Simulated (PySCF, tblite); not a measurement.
# CH2ClF: metal-cation adducts

What do calculations give for the metal-cation adducts of CH2ClF (`FCCl`)?

Computed with tblite 0.8.0 and PySCF 2.14.0 and routines of our own; the level stands in each step. Atoms count from 0.

### 1 The system as given

5 atoms, charge 0, multiplicity 1; geometry from: start built from the parent or by distance geometry.

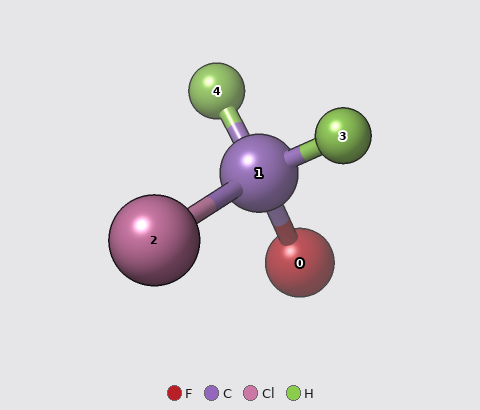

The starting geometry (fluorine red, carbon purple, chlorine pink, hydrogen green).

### 2 Geometry optimisation with GFN2-xTB

The job: settings as JSON, then the geometry in Å.

```
{"job": {"kind": "relax", "xc": "GFN2-xTB", "basis": "xTB"}, "charge": 0, "multiplicity": 1}
F     -0.759300     1.125700    -0.116300
C     -0.106500    -0.046900    -0.030800
Cl     1.672500     0.205800    -0.043700
H     -0.362800    -0.509400     0.948000
H     -0.426700    -0.769400    -0.791600
```

Run with:

```bash
$ OMP_NUM_THREADS=1 python redox_run.py task.json out
```

The driver reads the jobs from task.json and runs them one after another.

Standard output:

```text
step      E/eV     max force
  0    -338.15177    1.241
  1    -338.17786    0.551
  2    -338.19608    0.558
  3    -338.20655    0.412
  4    -338.21004    0.144
  5    -338.21096    0.095
  6    -338.21137    0.052
  7    -338.21152    0.046
  8    -338.21164    0.035
  9    -338.21173    0.034
 10    -338.21176    0.018
 11    -338.21177    0.004
```

Relaxation path:

| step | energy from step 0 (eV) | largest force (eV/Å) |
| --- | --- | --- |
| 0 | 0.0000 | 1.2411 |
| 1 | -0.0261 | 0.5512 |
| 2 | -0.0443 | 0.5584 |
| 3 | -0.0548 | 0.4116 |
| 4 | -0.0583 | 0.1438 |
| 5 | -0.0592 | 0.0946 |
| 6 | -0.0596 | 0.0519 |
| 7 | -0.0598 | 0.0457 |
| 8 | -0.0599 | 0.0355 |
| 9 | -0.0600 | 0.0341 |
| 10 | -0.0600 | 0.0175 |
| 11 | -0.0600 | 0.0041 |

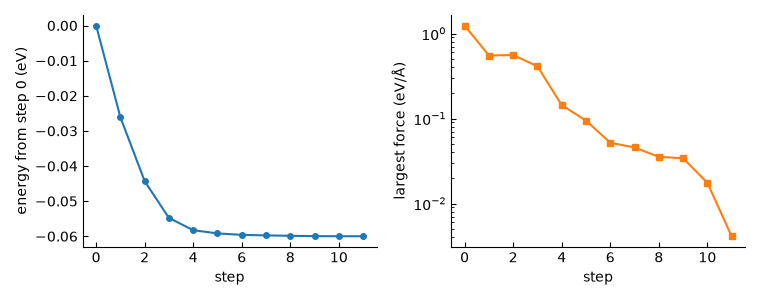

Energy and force, step by step.

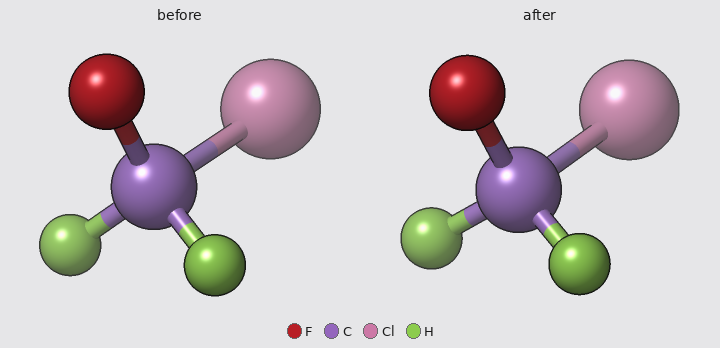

Before and after, at one scale.

Distances of close pairs at the start and the end, largest changes first:

| bond | before (Å) | after (Å) | change (Å) |
| --- | --- | --- | --- |
| C1–Cl2 | 1.797 | 1.777 | -0.020 |
| C1–H3 | 1.112 | 1.093 | -0.019 |
| F0–C1 | 1.345 | 1.350 | +0.005 |
| C1–H4 | 1.097 | 1.093 | -0.004 |

The next job starts from the end point, and lists it.

### 3 Infrared spectrum with GFN2-xTB

The job: settings as JSON, then the geometry in Å.

```
{"job": {"kind": "ir", "xc": "GFN2-xTB", "basis": "xTB"}, "charge": 0, "multiplicity": 1}
F     -0.759002     1.102203    -0.132850
C     -0.108692    -0.072777     0.004778
Cl     1.647037     0.193308    -0.063469
H     -0.363423    -0.492990     0.981417
H     -0.398676    -0.724039    -0.824247
```

Standard output:

```text
mode    cm-1     km/mol
  1     351.7     11.59
  2     696.8      0.98
  3     933.1      0.46
  4    1052.9    122.52
  5    1178.4      3.23
  6    1241.2     38.41
  7    1390.4      1.68
  8    2948.8      3.98
  9    2956.5      0.48
ZPE 76.260  H(298)-E 87.728  G(298)-E 8.606 kJ/mol  S 265.38 J/(mol K)
```

The strongest bands and the atoms that carry them (share of the mass-weighted mode):

| cm⁻¹ | km/mol | atoms |
| --- | --- | --- |
| 352 | 11.6 | F0 54 %, Cl2 33 %, C1 12 % |
| 697 | 1.0 | C1 68 %, Cl2 24 % |
| 1053 | 122.5 | C1 55 %, F0 41 % |
| 1178 | 3.2 | H3 47 %, H4 46 % |
| 1241 | 38.4 | H4 44 %, H3 44 % |
| 1390 | 1.7 | H4 46 %, H3 46 % |
| 2949 | 4.0 | H4 55 %, H3 42 % |
| 2956 | 0.5 | H3 52 %, H4 39 % |

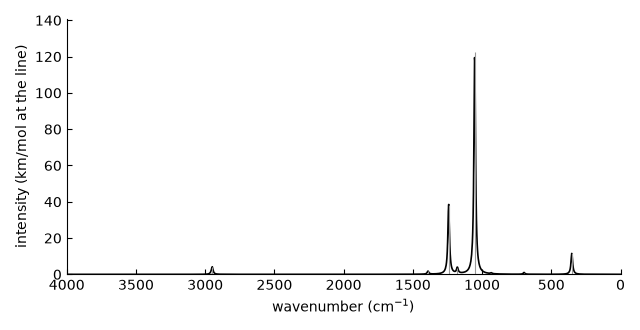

The infrared spectrum from these modes, unscaled. Lines are broadened to a width of 14 cm⁻¹ (Lorentzian).

### 4 Geometry optimisation at PBE0-D3(BJ)/def2-SVP

The job: settings as JSON, then the geometry in Å.

```
{"job": {"xc": "PBE0", "basis": "def2-SVP", "d3": "d3bj", "grid": 1, "kind": "geom"}, "charge": 0, "multiplicity": 1}
F     -0.759002     1.102203    -0.132850
C     -0.108692    -0.072777     0.004778
Cl     1.647037     0.193308    -0.063469
H     -0.363423    -0.492990     0.981417
H     -0.398676    -0.724039    -0.824247
```

Standard output:

```text
step   0  E = -598.79421053  max force = 0.012943
step   1  E = -598.79459626  max force = 0.003383
step   2  E = -598.79451672  max force = 0.004007
step   3  E = -598.79456540  max force = 0.001449
step   4  E = -598.79455254  max force = 0.000656
step   5  E = -598.79456183  max force = 0.000230
step   6  E = -598.79456242  max force = 0.000065
optimisation converged
```

It took 5.3 s on 1 thread of Intel Xeon at 2.60GHz, shared host.

The steps of the relaxation: (the energy doesn't fall at every step)

| step | energy from step 0 (eV) | largest force component (eV/Å) |
| --- | --- | --- |
| 0 | 0.0000 | 0.6656 |
| 1 | -0.0105 | 0.1740 |
| 2 | -0.0083 | 0.2060 |
| 3 | -0.0097 | 0.0745 |
| 4 | -0.0093 | 0.0337 |
| 5 | -0.0096 | 0.0118 |
| 6 | -0.0096 | 0.0033 |

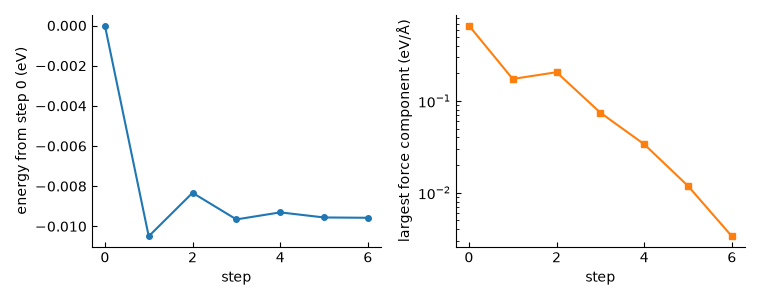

Energy and force, step by step.

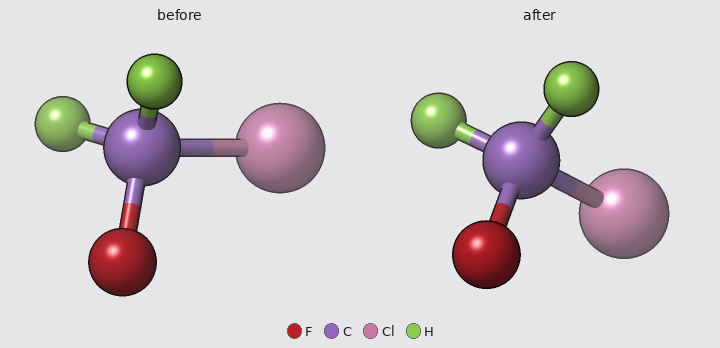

The geometry before (left) and after (right).

Close pairs (by a distance rule), those that changed most:

| bond | before (Å) | after (Å) | change (Å) |
| --- | --- | --- | --- |
| C1–H3 | 1.093 | 1.100 | +0.007 |
| C1–H4 | 1.093 | 1.100 | +0.006 |
| F0–C1 | 1.350 | 1.345 | -0.005 |
| C1–Cl2 | 1.777 | 1.774 | -0.004 |

The next job starts from the end point, and lists it.

| at the end point | value |
| --- | --- |
| point group (found at 0.08 Å tolerance) | Cs |
| rotational constants (GHz, main isotopes) | 42.932, 5.678, 5.186 |
| dipole moment (D) | 1.81 |

### 5 Harmonic vibrations (CH2ClF): PBE0-D3(BJ)/def2-SVP

The job: settings as JSON, then the geometry in Å.

```
{"job": {"xc": "PBE0", "basis": "def2-SVP", "d3": "d3bj", "grid": 2, "kind": "hessian"}, "charge": 0, "multiplicity": 1}
F     -1.010242     0.847106    -0.331315
C     -0.092280    -0.088954    -0.032789
Cl     1.454442     0.654788     0.414465
H     -0.432926    -0.684233     0.826982
H      0.089826    -0.725455    -0.911092
```

Standard output:

```text
coarse grid: 5040 points
cycle   1  E = -598.6826273099  dE =  2.187e-01  |g| = 5.064e-01  |ddm| = 2.081e+00
cycle   2  E = -598.6355516664  dE =  4.708e-02  |g| = 7.284e-01  |ddm| = 8.696e-01
cycle   3  E = -598.7316789385  dE = -9.613e-02  |g| = 3.190e-02  |ddm| = 5.038e-01
cycle   4  E = -598.7318642674  dE = -1.853e-04  |g| = 1.243e-02  |ddm| = 4.734e-02
cycle   5  E = -598.7318963598  dE = -3.209e-05  |g| = 4.280e-03  |ddm| = 1.803e-02
cycle   6  E = -598.7319006736  dE = -4.314e-06  |g| = 7.616e-04  |ddm| = 4.267e-03
final grid: 45304 points
cycle   7  E = -598.7945538766  dE = -8.738e-06  |g| = 4.082e-03  |ddm| = 1.005e-02
cycle   8  E = -598.7945520389  dE =  1.838e-06  |g| = 5.285e-03  |ddm| = 6.850e-03
cycle   9  E = -598.7945574617  dE = -5.423e-06  |g| = 4.880e-04  |ddm| = 3.614e-03
cycle  10  E = -598.7945575108  dE = -4.914e-08  |g| = 4.809e-05  |ddm| = 5.620e-04
cycle  11  E = -598.7945575111  dE = -2.549e-10  |g| = 2.558e-05  |ddm| = 5.159e-05
cycle  12  E = -598.7945575112  dE = -1.551e-10  |g| = 5.099e-06  |ddm| = 3.097e-05
cycle  13  E = -598.7945575112  dE = -6.139e-12  |g| = 6.659e-07  |ddm| = 5.487e-06
converged SCF energy = -598.7945575112

mode    cm-1
  1     392.2
  2     773.3
  3    1003.5
  4    1160.6
  5    1260.0
  6    1372.8
  7    1495.8
  8    3094.2
  9    3179.1
ZPE 82.133  H(298)-E 93.324  G(298)-E 14.634 kJ/mol  S 263.93 J/(mol K)
```

It took 14 s on 1 thread of Intel Xeon at 2.60GHz, shared host.

Zero-point energy 82.13 kJ/mol (xTB gave 76.26).

### 6 Single point (CH₂ClF): wB97X-D3(BJ)/def2-TZVP

Geometry: PBE0-D3(BJ)/def2-SVP.

The job: settings as JSON, then the geometry in Å.

```
{"job": {"kind": "sp", "xc": "wB97X", "basis": "def2-TZVP", "d3": "d3bj", "grid": 2}, "charge": 0, "multiplicity": 1}
F     -1.010242     0.847106    -0.331315
C     -0.092280    -0.088954    -0.032789
Cl     1.454442     0.654788     0.414465
H     -0.432926    -0.684233     0.826982
H      0.089826    -0.725455    -0.911092
```

Standard output:

```text
coarse grid: 5040 points
cycle   1  E = -599.3718741050  dE =  2.787e-01  |g| = 6.142e-01  |ddm| = 1.508e+00
cycle   2  E = -599.3747947099  dE = -2.921e-03  |g| = 6.859e-01  |ddm| = 6.302e-01
cycle   3  E = -599.4507253610  dE = -7.593e-02  |g| = 4.505e-02  |ddm| = 2.777e-01
cycle   4  E = -599.4510962404  dE = -3.709e-04  |g| = 2.514e-02  |ddm| = 3.983e-02
cycle   5  E = -599.4512215537  dE = -1.253e-04  |g| = 4.248e-03  |ddm| = 1.707e-02
cycle   6  E = -599.4512304624  dE = -8.909e-06  |g| = 8.280e-04  |ddm| = 6.515e-03
final grid: 45304 points
cycle   7  E = -599.4476333485  dE = -3.174e-05  |g| = 6.253e-03  |ddm| = 1.639e-02
cycle   8  E = -599.4476343935  dE = -1.045e-06  |g| = 4.807e-03  |ddm| = 4.490e-03
cycle   9  E = -599.4476369906  dE = -2.597e-06  |g| = 9.162e-04  |ddm| = 2.094e-03
cycle  10  E = -599.4476371005  dE = -1.100e-07  |g| = 8.667e-05  |ddm| = 4.178e-04
cycle  11  E = -599.4476371040  dE = -3.460e-09  |g| = 2.809e-05  |ddm| = 1.358e-04
converged SCF energy = -599.4476371040
```

Run time: 1.6 s. Hardware: 1 thread of Intel Xeon at 2.60GHz, shared host.

### 7 Relaxing the molecule with GFN2-xTB

This step treats CH2AgClF+, `FCCl.[Ag+]`.

The job: settings as JSON, then the geometry in Å.

```
{"job": {"kind": "relax", "xc": "GFN2-xTB", "basis": "xTB"}, "charge": 1, "multiplicity": 1}
F     -0.994000     0.841000    -0.336600
C     -0.103000    -0.080300    -0.055800
Cl     1.471900     0.647200     0.417700
H     -0.435400    -0.669600     0.806400
H      0.086600    -0.729300    -0.899800
Ag    -2.492700     2.292100    -0.830600
```

Standard output:

```text
step      E/eV     max force
  0    -431.34025    3.807
  1    -431.50582    0.991
  2    -431.54749    0.775
  3    -431.58244    0.475
  4    -431.59232    0.340
  5    -431.60160    0.285
  6    -431.60603    0.179
  7    -431.60868    0.212
  8    -431.61098    0.229
  9    -431.61310    0.148
 10    -431.61400    0.085
 11    -431.61447    0.093
 12    -431.61506    0.122
 13    -431.61629    0.167
 14    -431.61873    0.282
 15    -431.62296    0.373
 16    -431.62966    0.383
 17    -431.64091    0.435
 18    -431.66359    0.793
 19    -431.69973    1.375
 20    -431.71871    2.092
 21    -431.72470    2.133
 22    -431.72460    2.133
 23    -431.72428    2.130
 24    -431.72452    2.131
 25    -431.72446    2.131
 26    -431.72513    2.136
 27    -431.72607    2.144
 28    -431.72920    2.163
 29    -431.73622    2.202
 30    -431.75344    2.234
 31    -431.78901    2.256
 32    -431.83940    1.884
 33    -431.89326    2.410
 34    -432.05032    1.857
 35    -432.25958    3.818
 36    -432.35363    1.901
 37    -432.42527    0.707
 38    -432.47823    0.340
 39    -432.48463    0.217
 40    -432.48885    0.141
 41    -432.49332    0.063
 42    -432.49373    0.041
 43    -432.49382    0.028
 44    -432.49389    0.023
 45    -432.49394    0.018
 46    -432.49395    0.010
 47    -432.49396    0.004
```

Along the way: (not every step is listed)

| step | energy from step 0 (eV) | largest force (eV/Å) |
| --- | --- | --- |
| 0 | 0.0000 | 3.8073 |
| 1 | -0.1656 | 0.9908 |
| 2 | -0.2072 | 0.7749 |
| 3 | -0.2422 | 0.4754 |
| 4 | -0.2521 | 0.3400 |
| 5 | -0.2613 | 0.2849 |
| 6 | -0.2658 | 0.1790 |
| 7 | -0.2684 | 0.2119 |
| 8 | -0.2707 | 0.2286 |
| 11 | -0.2742 | 0.0930 |
| 14 | -0.2785 | 0.2819 |
| 17 | -0.3007 | 0.4350 |
| 20 | -0.3785 | 2.0925 |
| 23 | -0.3840 | 2.1302 |
| 26 | -0.3849 | 2.1364 |
| 29 | -0.3960 | 2.2023 |
| 32 | -0.4991 | 1.8838 |
| 35 | -0.9193 | 3.8176 |
| 38 | -1.1380 | 0.3398 |
| 41 | -1.1531 | 0.0627 |
| 42 | -1.1535 | 0.0408 |
| 43 | -1.1536 | 0.0276 |
| 44 | -1.1536 | 0.0230 |
| 45 | -1.1537 | 0.0182 |
| 46 | -1.1537 | 0.0102 |
| 47 | -1.1537 | 0.0041 |

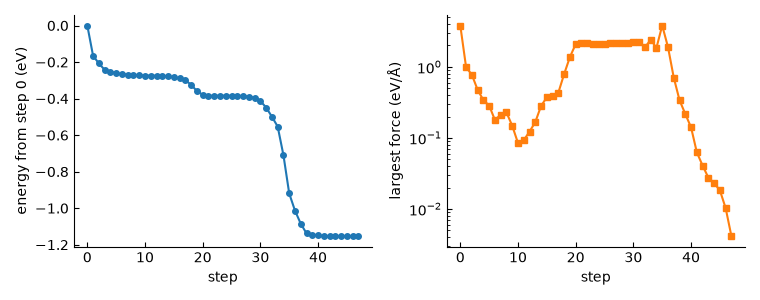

Energy and largest force along the relaxation.

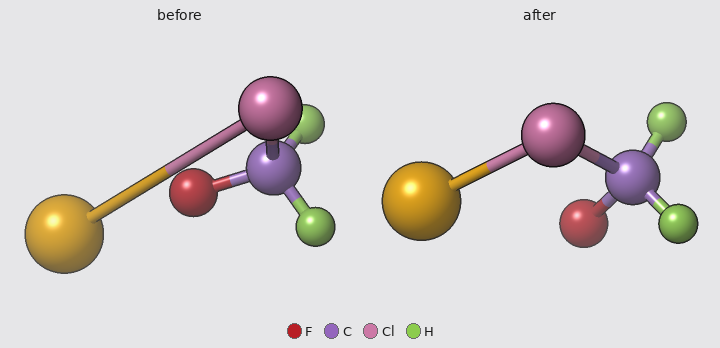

The geometry before (left) and after (right).

Distances of close pairs at the start and the end, largest changes first:

| bond | before (Å) | after (Å) | change (Å) |
| --- | --- | --- | --- |
| Cl2–Ag5 | 4.470 | 2.484 | -1.986 |
| F0–Ag5 | 2.144 | 2.628 | +0.484 |
| F0–C1 | 1.312 | 1.364 | +0.052 |
| C1–Cl2 | 1.798 | 1.782 | -0.016 |
| C1–H4 | 1.081 | 1.095 | +0.014 |
| C1–H3 | 1.096 | 1.095 | -0.001 |

The final coordinates are the input of the step that follows.

### 8 Infrared spectrum with GFN2-xTB

The job: settings as JSON, then the geometry in Å.

```
{"job": {"kind": "ir", "xc": "GFN2-xTB", "basis": "xTB"}, "charge": 1, "multiplicity": 1}
F     -1.490705     0.029388    -0.402886
C     -0.193775    -0.225075    -0.067297
Cl     0.584456     1.373652     0.047516
H     -0.170966    -0.721564     0.908509
H      0.271760    -0.809844    -0.867661
Ag    -1.467374     2.654495    -0.516875
```

Standard output:

```text
mode    cm-1     km/mol
  1     106.7     19.16
  2     125.6      2.97
  3     180.6      2.35
  4     396.9     20.38
  5     674.0      5.60
  6     926.0      0.21
  7    1010.6     98.52
  8    1117.3      2.67
  9    1206.2      5.80
 10    1361.1     13.30
 11    2926.7     10.82
 12    2945.4     16.53
ZPE 77.620  H(298)-E 94.281  G(298)-E -3.889 kJ/mol  S 329.27 J/(mol K)
```

Which atoms move in the most intense modes:

| cm⁻¹ | km/mol | atoms |
| --- | --- | --- |
| 107 | 19.2 | C1 31 %, F0 25 %, H3 16 %, H4 16 % |
| 397 | 20.4 | F0 53 %, Cl2 38 % |
| 674 | 5.6 | C1 68 %, Cl2 21 % |
| 1011 | 98.5 | C1 54 %, F0 41 % |
| 1206 | 5.8 | H3 44 %, H4 43 %, C1 11 % |
| 1361 | 13.3 | H3 46 %, H4 46 % |
| 2927 | 10.8 | H4 49 %, H3 47 % |
| 2945 | 16.5 | H3 46 %, H4 44 % |

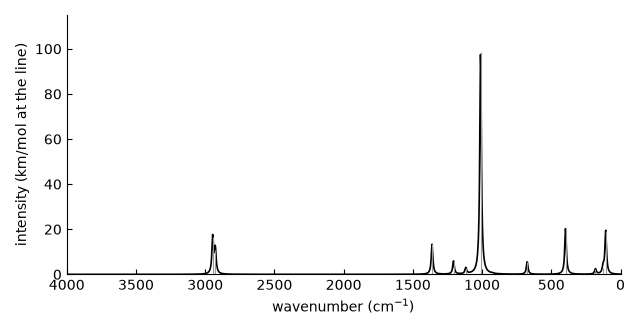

The infrared spectrum from these modes, unscaled. Lines are broadened to a width of 14 cm⁻¹ (Lorentzian).

(Continued in part 2 of 4.)
